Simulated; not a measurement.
# CuO+ (singlet): inputs that go wrong

1 input is run for CuO+ (singlet) as typed; the log has to tell whether the result can be used and what must change.

The runs use an electronic-structure code, Gaussian basis; the settings change from run to run.

10 further runs of the same task are left out: 2 for a known fault of the program, 2 that didn't finish, 6 set aside as unsound or not needed. Runs told in other sessions of the task aren't counted.

### 1 The system

The geometry is a PBE0/def2-TZVP stationary point (not a proven minimum) of the parent state, kept for this charge and spin.

2 atoms, charge 1, spin multiplicity 1.

Atoms are counted from 1 here; the program's logs count them from 0.

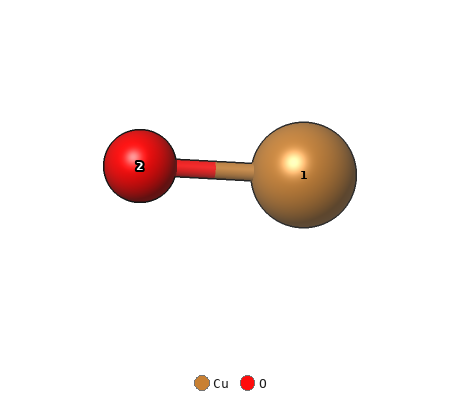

The geometry (copper orange, oxygen red); atoms are numbered from 1 in the order of the file.

### 2 Input 1

The input, in.yaml:

```yaml
crystal:
  periodic: [false, false, false]
  atoms:
    - {symbol: Cu, position_ang: [0.000000, 0.000000, 0.000000]}
    - {symbol: O, position_ang: [0.000000, 0.000000, 1.758200]}
basis:
  gaussian: {orbitals: aug-cc-pVTZ}
total_charge: 1
correlation: {method: fci, electrons: all, diis_vectors: 12}
scf: {lower_state_search: light}
output: {forces: true}
```

On the command line:

```bash
dft run in.yaml --threads 1 --pin off --events-out ev --progress --plain --max-ram 2393MiB
```

Standard output:

```text
Error: "diis_vectors" apply only to coupled cluster; leave them out
```

Wall time 0.03 s (1 thread of Arm Neoverse V1, shared host).

What is wrong: The run was refused. It says: «"diis_vectors" apply only to coupled cluster».

### 3 How the runs ended

```csv
input,level,ended,cause,time
1,FCI/aug-cc-pVTZ,refused,"diis_vectors" apply only to coupled cluster,0.03 s
```

1 refused.
